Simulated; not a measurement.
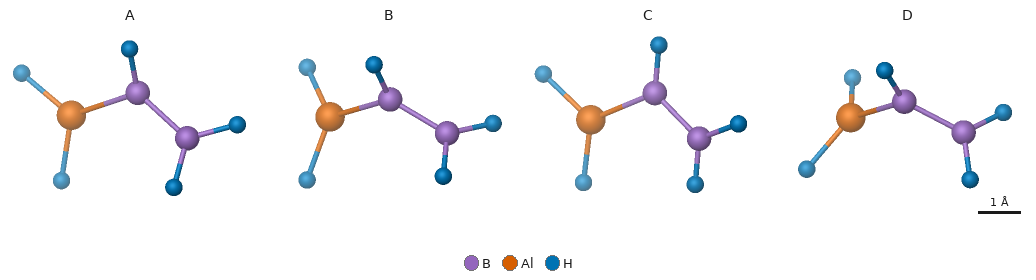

4 geometries from one relaxation of AlB2H5, in shuffled order. Style: ball-and-stick. Shown at a tilt.

The run prepares the start of a later molecular dynamics calculation, from a guessed geometry.

All numbers below come from an electronic-structure code, UKS revPBE-D4/6-31G. (collinear spin; force threshold 0.02 eV/Å; at most 40 steps)

Q: Order the frames from highest to lowest energy.

A: C, A, B, D. They are steps 0, 4, 9, 18, at +170.7 kJ/mol, +65.9 kJ/mol, +8.94 kJ/mol relative to the last. An H atom moves most after the best rigid fit: 1.48 Å. By element the largest moves are H 1.48 Å, B 0.55 Å, Al 0.07 Å. Among the contacts that change: Al–B 2.045 → 2.154 Å, B–H 1.132 → 1.214 Å, Al–H 1.570 → 1.628 Å, Al–H 1.660 → 1.628 Å. Bond angles that change, for instance: B–B–H 121.2° → 130.7°, Al–B–H 120.9° → 114.3°, B–B–Al 117.9° → 115.0°. Among other motions, groups turn about Al–B by about 90°, B–B by about 90°. After 17 accepted moves (18 points after the start) the energy has fallen by 170.7 kJ/mol. Largest force component: 2.1 eV/Å at the start, 0.0084 eV/Å at the end. The line search rejected the trial step at point 13 of the run, counted from 0. The run took roughly 30 core-seconds on a shared host.
